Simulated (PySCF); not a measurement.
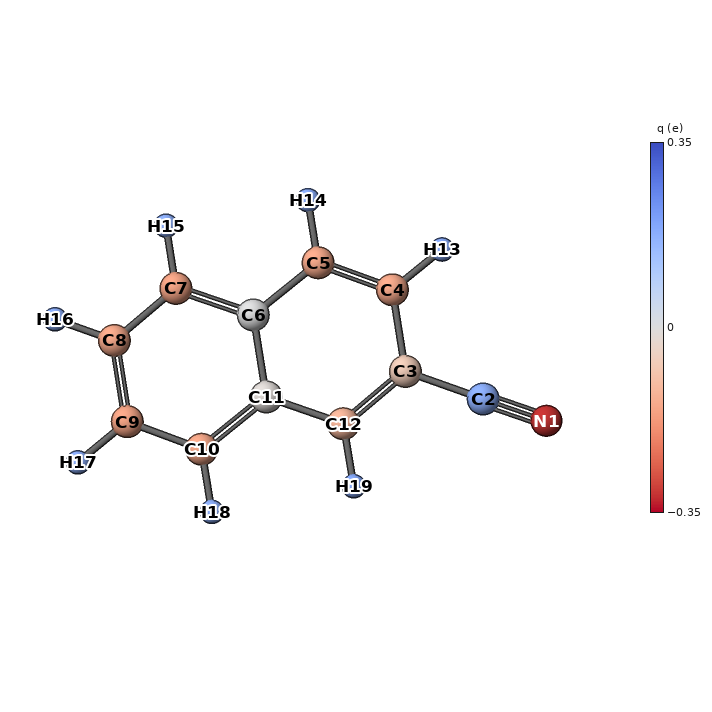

Atoms are coloured by their IAO charges. The computed structure is the end point of a PBE0-D3(BJ)/def2-SVP optimisation. No frequency run is at hand to confirm it as a minimum. Properties computed with PBE0/pcSseg-1 in water (IEF-PCM) (PySCF 2.14.0).

List the IAO charges.

```tsv
atom	value (e)
N1	−0.31
C2	0.17
C3	−0.07
C4	−0.14
C5	−0.14
C6	0.00
C7	−0.15
C8	−0.14
C9	−0.15
C10	−0.15
C11	−0.01
C12	−0.12
H13	0.18
H14	0.17
H15	0.17
H16	0.17
H17	0.17
H18	0.17
H19	0.18
```

Cost: the PBE0/pcSseg-1 NMR shielding run behind this (19 atoms in its input) took 2.1 min of wall time on one thread (processor not recorded).
